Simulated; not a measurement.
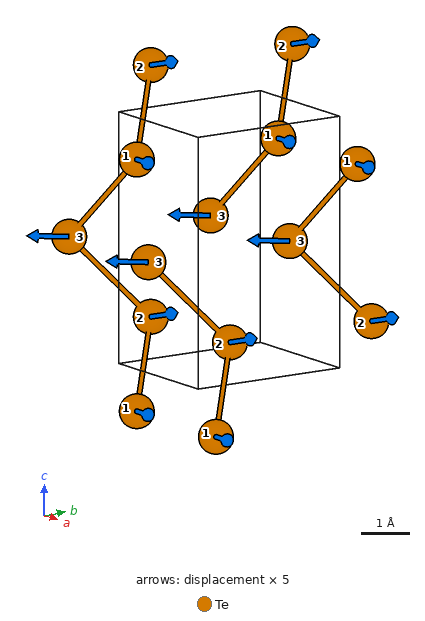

A relaxation of a crystal of Te (built on the trigonal type) (coarse preliminary run). The starting structure is drawn; blue arrows show the displacements (the part carried along by the change of the cell is left out), 5 times their true length.

A ball-and-stick model of the cell of the calculation, seen slightly off an axis.

These are results of DFT PBE, scalar-relativistic, plane waves, PAW, not measurements.

Input
```yaml
crystal:
  lattice:
    - [4.6986824466, 0.0, 0.0]
    - [-2.3493412233, 4.0691783631, 0.0]
    - [0.0, 0.0, 5.3308124611]
  atoms:
    - { symbol: Te, position: [0.2254, 0.0, 0.8333333333] }
    - { symbol: Te, position: [0.0, 0.2254, 0.1666666667] }
    - { symbol: Te, position: [0.7746, 0.7746, 0.5] }
basis:
  ecutwfc: 600
  ecutrho_ratio: 5
kpoints:
  mp_grid: { grid: [6, 6, 4] }
hamiltonian:
  xc: pbe
scf:
  occupations: { method: gaussian, width: 0.05 }
output:
  forces: true
  stress: true
  eigenvalues: true
relax:
  f_tol: 0.03
  max_steps: 60
  cell: { stress_tol: 0.3 }
```

### What did the optimiser do to the structure, and how much energy did it gain?

The largest moves relative to the cell, 0.19 Å, are those of Te1, Te2 and Te3. Te1 goes along +a. Cell: a = b 4.699 → 4.527 Å (−3.6 %), c 5.331 → 5.962 Å (+11.8 %). Volume +3.8 %. Among the contacts that change: Te1–Te2 2.554 → 2.884 Å. The space group stays P3_121 (No. 152). After 5 accepted moves (6 points after the start) the energy has fallen by 1.135 eV per cell of the calculation. The largest force component goes from 3.5 to 0.011 eV/Å. The pressure goes from 13.94 to 0.01 GPa. At 1 point the geometry stayed and the basis and grid were re-selected for the new cell (energy shift of 0.1 meV per cell of the calculation at most each time). The run took about 50 core-seconds on a shared host.
